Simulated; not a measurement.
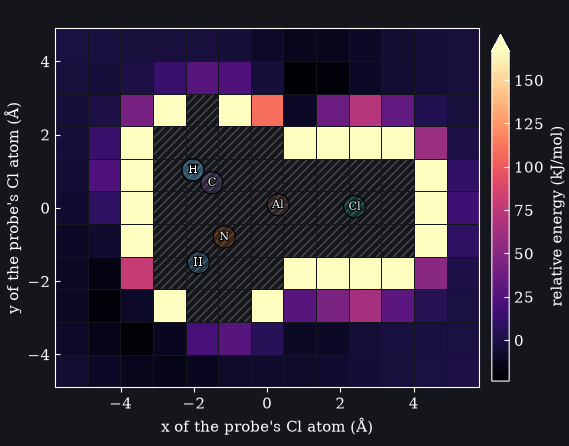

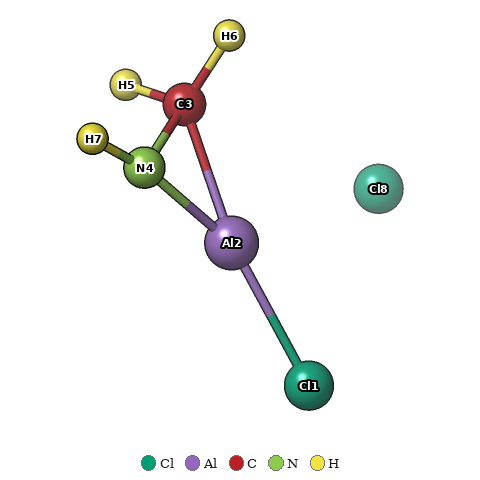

Energy landscape of CH₃AlClN (SMILES [Cl][Al]1[CH2][NH]1) with the probe Cl-. The probe is moved over the molecule's main plane. First axis: x of the probe's Cl atom. Second axis: y of the probe's Cl atom. Nothing is relaxed (molecule and probe rigid). The scan uses a 13 × 11 grid. At 35 points there is no value (left out of the scan, as a rule where atoms come close). All energies are given in kJ/mol relative to molecule and probe far apart, each relaxed in its own basis (no counterpoise correction). Energies and slopes of some neighbouring points disagree (a jump in structure or state, or too coarse a mesh). Theory: RHF/def2-SVPD.

The picture shows one coloured cell a grid point, labelled circles for the molecule's atoms, projected on the plane, one colour for all values above the top of the scale, hatched blanks where no value was computed. The second picture is the structure at the lowest point.

Summarise what can be read from the map.

The lowest grid point is at x of the probe's Cl atom = 0.89 Å, y of the probe's Cl atom = 3.56 Å [nearest 1 Al at 3.53 Å], −24 kJ/mol from molecule and probe far apart, each relaxed in its own basis (no counterpoise correction). The highest grid point, x of the probe's Cl atom = 2.67 Å, y of the probe's Cl atom = 1.78 Å [nearest 1 Cl at 1.77 Å], lies 1047 kJ/mol above the lowest.

The whole map (108 points run) took 8.1 min on 1 thread of Arm Neoverse V2, with other jobs on the host.
